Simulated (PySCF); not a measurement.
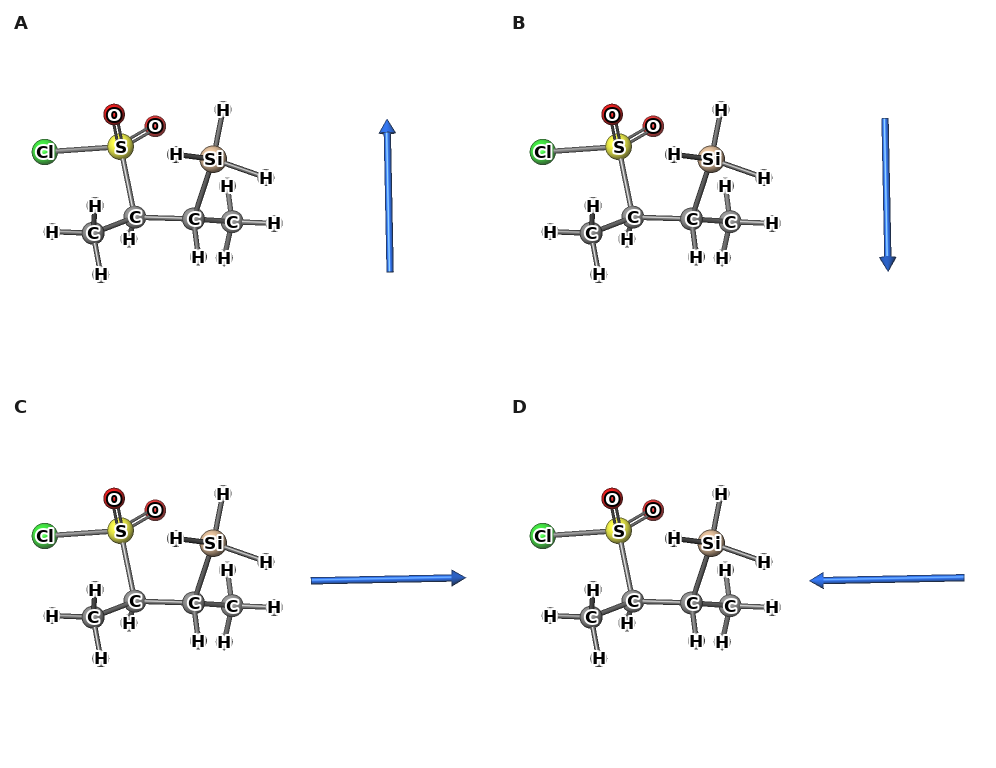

The same molecule four times, each with an arrow. The computed structure is the end point of a GFN2-xTB optimisation. No frequency run is at hand to confirm it as a minimum. Method: PBE0/pcSseg-1, gas phase (PySCF 2.14.0).

Which arrow points along the dipole moment, from the negative to the positive end?

B. The dipole moment is 4.11 D.

The geometry is semi-empirical. Around Si such bond lengths and angles can be off by a tenth of an ångström or more and by several degrees, and values that hang on the shape move with them.

The PBE0/pcSseg-1 NMR shielding run behind this (20 atoms in its input) needed 54 s on one thread (processor not recorded).
